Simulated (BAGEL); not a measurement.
# A workflow on singlet [HNO3]2+

Wanted: the energy (singlet [HNO3]2+, HF/cc-pVDZ), then the energy (doublet [HNO3]+, NEVPT2(3,3)/cc-pVDZ), then a single-point energy (singlet HNO3, NEVPT2(2,2)/cc-pVDZ), then a single-point energy (doublet [HNO3]+, NEVPT2(3,3)/cc-pVDZ), then a single-point energy (singlet HNO3, NEVPT2(2,2)/cc-pVDZ), then a single-point energy (doublet [HNO3]+, NEVPT2(3,3)/cc-pVDZ) of HNO3. The setting varied is the frozen core orbitals. 

Program for the calculation: BAGEL 1.2.2.

3 further runs of the same task are left out: 3 set aside as unsound or not needed.

### Step 1. The structure to begin with

The species is [HNO3]2+ (5 atoms), meant as a singlet with charge +2. SMILES of the parent species: `O=[N+]([O-])O`. Geometry: relaxed at GFN2-xTB. This is one conformer, not always the lowest. That shape belongs to the parent species and isn't relaxed for this state.

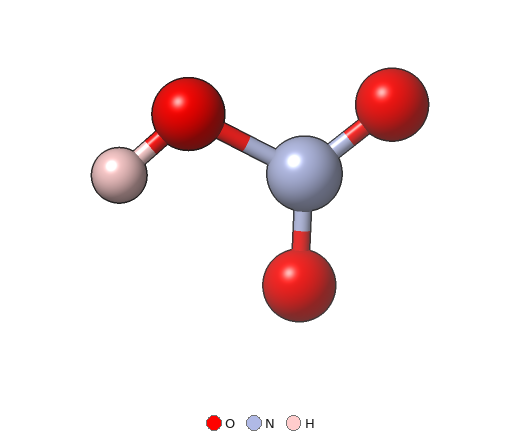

Viewed from a chosen angle; oxygen red, nitrogen light blue, hydrogen pink.

### Step 2. The energy at HF/cc-pVDZ (density fitting with tzvpp-jkfit) (run 1)

Input file input.json:

```json
{ "bagel" : [

{
  "title" : "molecule",
  "basis" : "cc-pvdz.json",
  "df_basis" : "tzvpp-jkfit",
  "angstrom" : true,
  "geometry" : [
    { "atom" : "O", "xyz" : [       1.318740,      -0.318760,       0.748000 ] },
    { "atom" : "N", "xyz" : [       0.260500,      -0.302640,       0.238440 ] },
    { "atom" : "O", "xyz" : [      -0.568430,      -1.146740,       0.163380 ] },
    { "atom" : "O", "xyz" : [      -0.063720,       0.904390,      -0.372480 ] },
    { "atom" : "H", "xyz" : [      -0.947090,       0.863740,      -0.777330 ] }
  ]
},

{ "title" : "hf", "charge" : 2 },

{ "title" : "print", "file" : "orbitals.molden", "orbitals" : true }

]}
```

The basis set cc-pVDZ is read from a file made from the Basis Set Exchange's data (not shown).

Run with:

```sh
BAGEL_NUM_THREADS=1 BAGEL input.json > input.out
```

The log of the run, shortened:

```text
* using 1 threads per process

  ===============================================================
  ===============================================================

  *** Geometry ***

  { "atom" : "O", "xyz" : [      2.492057,     -0.602369,      1.413515 ] },
  { "atom" : "N", "xyz" : [      0.492274,     -0.571907,      0.450586 ] },
  { "atom" : "O", "xyz" : [     -1.074177,     -2.167025,      0.308743 ] },
  { "atom" : "O", "xyz" : [     -0.120413,      1.709049,     -0.703885 ] },
  { "atom" : "H", "xyz" : [     -1.789741,      1.632232,     -1.468941 ] },

  Number of auxiliary basis functions:      326

  Since a DF basis is specified, we compute 2- and 3-index integrals:
    o Being stored without compression. Storage requirement is 0.010 GB

  Number of basis functions:       61
  Number of electrons      :       32

    * METHOD: MOLECULE                             0.07

  *** RHF ***

  === Nuclear Repulsion ===
   128.1063978168

      * DIIS with orbital gradients will be used.

  === RHF iteration (cc-pvdz.json) ===
      0       -277.85825607          0.03185836           0.01
      1       -277.85675018          0.03054969           0.01
      2       -278.09489193          0.00779240           0.01
      3       -278.11354587          0.00339221           0.01
      4       -278.11872414          0.00218672           0.01
      5       -278.12159129          0.00110361           0.01
      6       -278.12428818          0.00090319           0.01
      7       -278.12638047          0.00086207           0.01
      8       -278.12761583          0.00088789           0.01
      9       -278.12702867          0.00084299           0.01
     10       -278.12686971          0.00089433           0.01
     11       -278.12127084          0.00080147           0.01
     12       -278.11833717          0.00076966           0.01
     13       -278.11795060          0.00060718           0.01
     14       -278.11664864          0.00044901           0.01
     15       -278.11617532          0.00033674           0.01
     16       -278.11619447          0.00023084           0.01
     17       -278.11619097          0.00014259           0.01
     18       -278.11632291          0.00012633           0.01
     19       -278.11624220          0.00012992           0.01
     20       -278.11631361          0.00012581           0.01
     21       -278.11630955          0.00012756           0.01
     22       -278.11624754          0.00011438           0.01
     23       -278.11602595          0.00005846           0.01
     24       -278.11598205          0.00004123           0.01
     25       -278.11598142          0.00001980           0.01
     26       -278.11598147          0.00001014           0.01
[... 31 lines of this table left out ...]
     58       -278.11598157          0.00000016           0.01
     59       -278.11598157          0.00000016           0.01
     60       -278.11598157          0.00000013           0.01
     61       -278.11598157          0.00000009           0.01
     62       -278.11598157          0.00000006           0.01
     63       -278.11598157          0.00000005           0.01
     64       -278.11598157          0.00000003           0.01
     65       -278.11598157          0.00000003           0.01
     66       -278.11598157          0.00000002           0.01
     67       -278.11598157          0.00000001           0.01
     68       -278.11598157          0.00000001           0.01
     69       -278.11598157          0.00000001           0.01
     70       -278.11598157          0.00000001           0.01
    * SCF iteration converged.

    * Permanent dipole moment:
           (    0.346160,     0.040298,     0.149388) a.u.

    * METHOD: HF                                   1.04

    * METHOD: PRINT                                0.01

  ===============================================================
```

It took 1.3 s on 1 thread of Arm Neoverse V2, shared host; peak memory 0.14 GiB.

### Step 3. Doublet [HNO3]+: a single-point energy at NEVPT2(3,3)/cc-pVDZ (density fitting with tzvpp-jkfit, property ionisation energy) (run 2)

Input file nevpt2.json:

```json
{ "bagel" : [

{
  "title" : "molecule",
  "basis" : "cc-pvdz.json",
  "df_basis" : "tzvpp-jkfit",
  "angstrom" : "true",
  "geometry" : [
    { "atom" : "O", "xyz" : [       1.318740,      -0.318760,       0.748000 ] },
    { "atom" : "N", "xyz" : [       0.260500,      -0.302640,       0.238440 ] },
    { "atom" : "O", "xyz" : [      -0.568430,      -1.146740,       0.163380 ] },
    { "atom" : "O", "xyz" : [      -0.063720,       0.904390,      -0.372480 ] },
    { "atom" : "H", "xyz" : [      -0.947090,       0.863740,      -0.777330 ] }
  ]
},

{
  "title" : "hf",
  "charge" : 2
},

{
  "title" : "casscf",
  "nstate" : 1,
  "nact" : 3,
  "nclosed" : 14,
  "charge" : 1,
  "nspin" : 1,
  "active" : [9, 16, 17],
  "maxiter" : 200,
  "natocc" : "true"
},

{
  "title" : "nevpt2",
  "nstate" : 1,
  "nact" : 3,
  "nclosed" : 14,
  "charge" : 1,
  "nspin" : 1,
  "active" : [9, 16, 17],
  "maxiter" : 200,
  "natocc" : "true",
  "frozen" : "false"
}

]}
```

The basis set cc-pVDZ is read from a file made from the Basis Set Exchange's data (not shown).

Run with:

```sh
BAGEL_NUM_THREADS=1 BAGEL nevpt2.json > nevpt2.out
```

The log of the run:

```text
* using 1 threads per process

  ===============================================================
  ===============================================================

  *** Geometry ***

  { "atom" : "O", "xyz" : [      2.492057,     -0.602369,      1.413515 ] },
  { "atom" : "N", "xyz" : [      0.492274,     -0.571907,      0.450586 ] },
  { "atom" : "O", "xyz" : [     -1.074177,     -2.167025,      0.308743 ] },
  { "atom" : "O", "xyz" : [     -0.120413,      1.709049,     -0.703885 ] },
  { "atom" : "H", "xyz" : [     -1.789741,      1.632232,     -1.468941 ] },

  Number of auxiliary basis functions:      326

  Since a DF basis is specified, we compute 2- and 3-index integrals:
    o Being stored without compression. Storage requirement is 0.010 GB

  Number of basis functions:       61
  Number of electrons      :       32

    * METHOD: MOLECULE                             0.07

  *** RHF ***

  === Nuclear Repulsion ===
   128.1063978168

      * DIIS with orbital gradients will be used.

  === RHF iteration (cc-pvdz.json) ===
      0       -277.85825607          0.03185836           0.01
      1       -277.85675018          0.03054969           0.01
      2       -278.09489193          0.00779240           0.01
      3       -278.11354587          0.00339221           0.01
      4       -278.11872414          0.00218672           0.01
      5       -278.12159129          0.00110361           0.01
      6       -278.12428818          0.00090319           0.01
      7       -278.12638047          0.00086207           0.01
      8       -278.12761583          0.00088789           0.01
      9       -278.12702867          0.00084299           0.01
     10       -278.12686971          0.00089433           0.01
     11       -278.12127084          0.00080147           0.01
     12       -278.11833717          0.00076966           0.01
     13       -278.11795060          0.00060718           0.01
     14       -278.11664864          0.00044901           0.01
     15       -278.11617532          0.00033674           0.01
     16       -278.11619447          0.00023084           0.01
     17       -278.11619097          0.00014259           0.01
     18       -278.11632291          0.00012633           0.01
     19       -278.11624220          0.00012992           0.01
     20       -278.11631361          0.00012581           0.01
     21       -278.11630955          0.00012756           0.01
     22       -278.11624754          0.00011438           0.01
     23       -278.11602595          0.00005846           0.01
     24       -278.11598205          0.00004123           0.01
     25       -278.11598142          0.00001980           0.01
     26       -278.11598147          0.00001014           0.01
     27       -278.11598151          0.00000676           0.01
     28       -278.11598157          0.00000351           0.01
     29       -278.11598160          0.00000216           0.01
     30       -278.11598160          0.00000189           0.01
     31       -278.11598161          0.00000183           0.01
     32       -278.11598162          0.00000190           0.01
     33       -278.11598162          0.00000193           0.01
     34       -278.11598161          0.00000158           0.01
     35       -278.11598162          0.00000169           0.01
     36       -278.11598162          0.00000176           0.01
     37       -278.11598162          0.00000176           0.01
     38       -278.11598161          0.00000173           0.01
     39       -278.11598161          0.00000166           0.01
     40       -278.11598161          0.00000164           0.01
     41       -278.11598161          0.00000157           0.01
     42       -278.11598160          0.00000152           0.01
     43       -278.11598160          0.00000150           0.01
     44       -278.11598159          0.00000127           0.01
     45       -278.11598157          0.00000083           0.01
     46       -278.11598157          0.00000055           0.01
     47       -278.11598157          0.00000032           0.01
     48       -278.11598157          0.00000026           0.01
     49       -278.11598157          0.00000022           0.01
     50       -278.11598157          0.00000021           0.01
     51       -278.11598157          0.00000016           0.01
     52       -278.11598157          0.00000016           0.01
     53       -278.11598157          0.00000016           0.01
     54       -278.11598157          0.00000016           0.01
     55       -278.11598157          0.00000016           0.01
     56       -278.11598157          0.00000016           0.01
     57       -278.11598157          0.00000016           0.01
     58       -278.11598157          0.00000016           0.01
     59       -278.11598157          0.00000016           0.01
     60       -278.11598157          0.00000013           0.01
     61       -278.11598157          0.00000009           0.01
     62       -278.11598157          0.00000006           0.01
     63       -278.11598157          0.00000005           0.01
     64       -278.11598157          0.00000003           0.01
     65       -278.11598157          0.00000003           0.01
     66       -278.11598157          0.00000002           0.01
     67       -278.11598157          0.00000001           0.01
     68       -278.11598157          0.00000001           0.01
     69       -278.11598157          0.00000001           0.01
     70       -278.11598157          0.00000001           0.01
    * SCF iteration converged.

    * Permanent dipole moment:
           (    0.346160,     0.040298,     0.149388) a.u.

    * METHOD: HF                                   1.05

  ---------------------------
      CASSCF calculation
  ---------------------------

    ==== Active orbitals : =====
         Orbital 9
         Orbital 16
         Orbital 17
    ============================

    * nstate   :      1
    * nclosed  :     14
    * nact     :      3
    * nvirt    :     44
  === CASSCF iteration (cc-pvdz.json) ===

    * Using the second-order algorithm

      0  0      -278.96079245     3.27e-02      0.01

      1  0      -279.01874244     5.91e-03      0.12

      2  0      -279.05439816     5.18e-03      0.10

      3  0      -279.07833396     7.48e-03      0.11

      4  0      -279.09128838     1.13e-03      0.09

      5  0      -279.09197725     2.90e-04      0.09

      6  0      -279.09200316     1.42e-04      0.09

      7  0      -279.09200518     6.76e-05      0.10

      8  0      -279.09200556     3.10e-05      0.09

      9  0      -279.09200563     1.41e-05      0.09

     10  0      -279.09200565     6.39e-06      0.09

     11  0      -279.09200565     2.89e-06      0.09

     12  0      -279.09200565     1.31e-06      0.09

     13  0      -279.09200565     5.92e-07      0.09

     14  0      -279.09200565     2.68e-07      0.08

     15  0      -279.09200565     1.21e-07      0.09

     16  0      -279.09200565     5.52e-08      0.08

     17  0      -279.09200565     2.54e-08      0.08

     18  0      -279.09200565     1.22e-08      0.07

     19  0      -279.09200565     6.76e-09      0.07

    * Second-order optimization converged. *

     guess   0:   closed 1..                  open .1.

  === FCI iteration ===

      0  0      -279.04561233     6.51e-02      0.00
      1  0      -279.09003390     1.12e-02      0.00
      2  0      -279.09199868     4.22e-04      0.00
      3  0      -279.09200565     3.78e-08      0.00
      4  0      -279.09200565     2.27e-09      0.00
      5  0      -279.09200565     4.34e-10      0.00
      6  0 *    -279.09200565     8.91e-11      0.00

     * ci vector, state   0, <S^2> = 0.7500
       2a.    -0.9725525493
       .a2    -0.2317019879

    * METHOD: CASSCF                               1.78

  === DF-NEVPT2 calculation ===

    * 3-index integral transformation done
    * assembly done

      NEVPT2 correlation energy:   -0.6459584914      0.10

          (+0)     -0.4075337570
          (+0)'    -0.0721611320
          (+1)     -0.0612016452
          (+1)'    -0.0014544204
          (+2)     -0.0037597856
          (-1)     -0.0935149757
          (-1)'    -0.0009784566
          (-2)     -0.0053543190

      NEVPT2 total energy:       -279.7379641430

    * METHOD: NEVPT2                               0.14

  ===============================================================
```

Run time: 3.3 s. Hardware: 1 thread of Arm Neoverse V2, shared host; peak memory 0.14 GiB.

Runs 3 to 5 aren't shown in full; the table further down has their settings and results.

(Continued in part 2 of 2.)
